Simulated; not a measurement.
## Single-point calculation of GeF (charge +1)

GeF, charge +1, computed with RKS PBE-D4/def2-TZVPP.

The geometry comes from this level: PBE0-D4/def2-TZVPP.

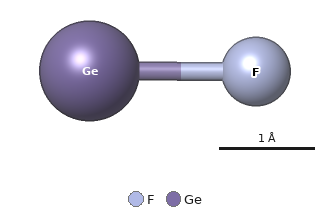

*The structure as given in the input (ball-and-stick view, seen on its broad side). Sticks mark near contacts.*

Bond lengths as drawn: F–Ge 1.76 Å.

### The input
```yaml
crystal:
  periodic: [false, false, false]
  atoms:
    - { symbol: F, position_ang: [0.0, 0.0, 0.03613652] }
    - { symbol: Ge, position_ang: [0.0, 0.0, 1.79183348] }
total_charge: 1
basis:
  gaussian: { orbitals: def2-TZVPP }
hamiltonian:
  xc: pbe
  dispersion: d4
```

Launch command:
```bash
dft run input.yaml --threads 2 --pin off --max-ram 5120MiB --backend cpu --events-out ev --progress --plain --runs-dir out
```

### The program's output
```
Engine: dft, x86_64-unknown-linux-gnu
Functional definition: PBE
  parameter kappa = 0.804
  parameter beta = 0.06672455060314922
  exchange = pbe_x(kappa = kappa, mu = beta*pi^2/3)
  correlation = pbe_c(beta = beta)
514 factors; their error is unknown
mean field evaluation 1: about -59196.5651 eV, gradient 1.2e2 eV
mean field evaluation 2: about -58912.0987 eV, gradient 2.5e2 eV
mean field evaluation 4: about -59217.2064 eV, gradient 1.8e1 eV
mean field evaluation 8: about -59217.5168 eV, gradient 2.5e-1 eV
mean field evaluation 16: about -59217.5051 eV, gradient 1.8e-5 eV
mean field -59217.50508082 eV, -2176.2031726535 hartree, gradient 1.8e-5 eV, S^2 0.000000; 0 other end points of the search recorded, 0 dependent functions left out
reference -59217.50510341 eV, -2176.2031734836 hartree; 20, 20 occupied and 59, 59 virtual orbitals, 514 factors
Total energy: -59217.51957076 eV, -2176.2037051490 hartree
```

### Summary

- outcome: converged
- total energy: −59217.5196 eV
- mean-field energy: −59217.5051 eV
- SCF solution under orbital rotations: stable
- hardware: 2 threads of Intel Xeon @ 2.50GHz (Skylake/Cascade Lake), 189 GiB of memory available, shared host
- wall time: 1.4 s (CPU time 1.5 s)
- peak memory: 0.097 GiB
